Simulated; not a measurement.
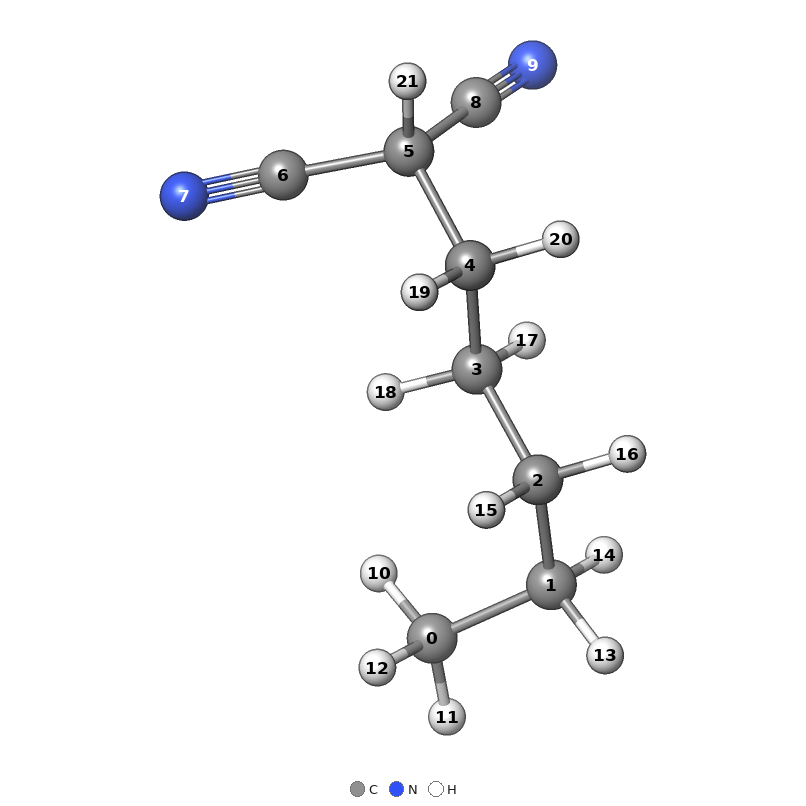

Starting geometry of the run. Atoms are numbered from 0, in the order of the input.

The calculation was set up as follows.

```yaml
crystal:
  periodic: [false, false, false]
  atoms:
    - {symbol: C, position_ang: [-1.758212, -1.179598, 2.022524]}
    - {symbol: C, position_ang: [-0.279411, -1.505583, 1.888983]}
    - {symbol: C, position_ang: [0.553593, -0.378144, 1.292984]}
    - {symbol: C, position_ang: [0.195599, -0.043159, -0.146525]}
    - {symbol: C, position_ang: [1.088195, 1.043578, -0.714352]}
    - {symbol: C, position_ang: [0.759122, 1.417338, -2.174491]}
    - {symbol: C, position_ang: [-0.598491, 1.948481, -2.296479]}
    - {symbol: N, position_ang: [-1.657787, 2.387978, -2.351588]}
    - {symbol: C, position_ang: [0.950169, 0.278755, -3.072946]}
    - {symbol: N, position_ang: [1.138858, -0.626363, -3.753704]}
    - {symbol: H, position_ang: [-2.232372, -1.019299, 1.051637]}
    - {symbol: H, position_ang: [-2.296059, -1.992257, 2.515338]}
    - {symbol: H, position_ang: [-1.908343, -0.274054, 2.617796]}
    - {symbol: H, position_ang: [0.124930, -1.752126, 2.875799]}
    - {symbol: H, position_ang: [-0.154147, -2.406224, 1.276961]}
    - {symbol: H, position_ang: [0.441646, 0.520541, 1.912662]}
    - {symbol: H, position_ang: [1.613680, -0.652710, 1.340588]}
    - {symbol: H, position_ang: [0.281385, -0.945460, -0.762978]}
    - {symbol: H, position_ang: [-0.847726, 0.281022, -0.209817]}
    - {symbol: H, position_ang: [1.004255, 1.957480, -0.119750]}
    - {symbol: H, position_ang: [2.136417, 0.733239, -0.687980]}
    - {symbol: H, position_ang: [1.444698, 2.206576, -2.504653]}
basis:
  gaussian: {orbitals: def2-SVP}
hamiltonian: {xc: {name: BLYP}}
md: {timestep: 1 fs, n_steps: 20, ensemble: nvt_nose_hoover, temperature: 1500, initial_velocities: maxwell_boltzmann, seed: 959}
```

Command:

```sh
dft run in.yaml --threads 4 --pin off --events-out ev --progress --plain --max-ram 46080MiB --backend cuda --devices 0, --max-vram 37GiB
```

Output (its end):

```
mean field -11454.76233188 eV, -420.9547513798 hartree, gradient 3.9e-5 eV, S^2 0.000000; 1 other end points of the search recorded, 0 dependent functions left out
the calculation of the forces begins
reference -11454.76275686 eV, -420.9547669975 hartree; 37, 37 occupied and 163, 163 virtual orbitals, 2304 factors
md step    20: t =    20.00 fs  T =   766.2 K  F+E_penalty+E_count = -11454.76233188 eV  E_kin = 1.980688 eV  conserved = -11452.81459749 eV  (35 SCF iters)
Total energy: -11454.76275686 eV, -420.9547669975 hartree
Atom 0 at    -1.842597    -1.355269     2.244455 Å, force     2.111069    -1.615577     1.851600 eV/Å
Atom 1 at    -0.272617    -1.468105     1.970740 Å, force    -1.311131    -1.788990    -0.780862 eV/Å
Atom 2 at     0.507773    -0.370877     1.124719 Å, force    -4.357954    -1.096726     2.081881 eV/Å
Atom 3 at     0.248947    -0.117208    -0.334176 Å, force     2.113274     1.598903     0.576061 eV/Å
Atom 4 at     1.180963     1.114712    -0.644915 Å, force     1.105106    -0.011490    -1.775649 eV/Å
Atom 5 at     0.848956     1.476347    -2.187321 Å, force    -1.134671    -0.074285     1.245175 eV/Å
Atom 6 at    -0.607011     2.039007    -2.360519 Å, force     0.116807     0.514181     0.056327 eV/Å
Atom 7 at    -1.713211     2.479929    -2.439288 Å, force     2.185917    -0.913009     0.134923 eV/Å
Atom 8 at     0.995262     0.244868    -2.985920 Å, force     0.261666    -1.366312    -2.655727 eV/Å
Atom 9 at     1.050568    -0.688025    -3.735114 Å, force    -0.035280     2.016883     1.877395 eV/Å
Atom 10 at    -2.283994    -0.849549     1.474502 Å, force    -1.889218     1.310871    -2.793543 eV/Å
Atom 11 at    -2.317995    -2.346527     2.451670 Å, force     0.233550     0.136196    -0.572130 eV/Å
Atom 12 at    -2.117182    -0.803403     3.147623 Å, force     0.369867     0.595569     0.529399 eV/Å
Atom 13 at     0.141426    -1.521835     2.993678 Å, force     0.671073    -0.081668    -0.146771 eV/Å
Atom 14 at    -0.092107    -2.466508     1.441241 Å, force    -0.124878     0.559979     0.692695 eV/Å
Atom 15 at     0.053562     0.461117     1.680852 Å, force     1.152403     1.134790     0.132414 eV/Å
Atom 16 at     1.469104    -0.702252     1.390767 Å, force     2.328010     0.499009     0.036216 eV/Å
Atom 17 at     0.651666    -0.877298    -1.011542 Å, force    -0.475994    -0.699492    -0.059221 eV/Å
Atom 18 at    -0.746620     0.273597    -0.638211 Å, force    -0.137486    -0.717077     0.384350 eV/Å
Atom 19 at     1.002714     2.059022    -0.108293 Å, force    -0.418919    -0.085759     0.518922 eV/Å
Atom 20 at     2.400221     1.027835    -0.608431 Å, force    -2.584406    -0.527535     0.066942 eV/Å
Atom 21 at     1.667840     2.198438    -2.273993 Å, force    -0.178805     0.611539    -1.400395 eV/Å
Dipole moment:     0.563131     0.217268     0.652540 e Å
```

The run converged.

Run time: the run behind this (22 atoms in its input) took 31 s of wall time on one NVIDIA H100 GPU, with 4 threads of AMD EPYC 7R13. The host and GPU were shared, so the time is rough. The program was a development build.
